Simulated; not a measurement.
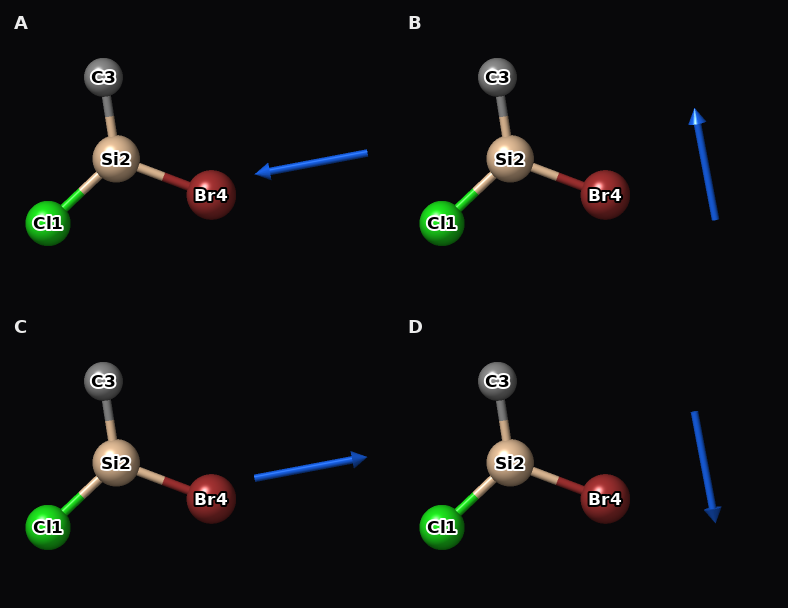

The same molecule four times, each with an arrow. Computed geometry: PBE0-D4/def2-TZVP optimisation. No frequency run is at hand to confirm it as a minimum. Properties computed with RKS PBE0-D4/def2-TZVP.

> Which arrow points along the dipole moment, from the negative to the positive end?

D. The dipole moment is 2.46 D; it points from the side of C3 to the side of Cl1, Br4 (the outermost atoms at the two ends).

Time and hardware: the PBE0-D4/def2-TZVP run behind this (4 atoms in its input) took 40 s on 2 threads of Arm Neoverse V1. The host was shared, and the program was a development build.
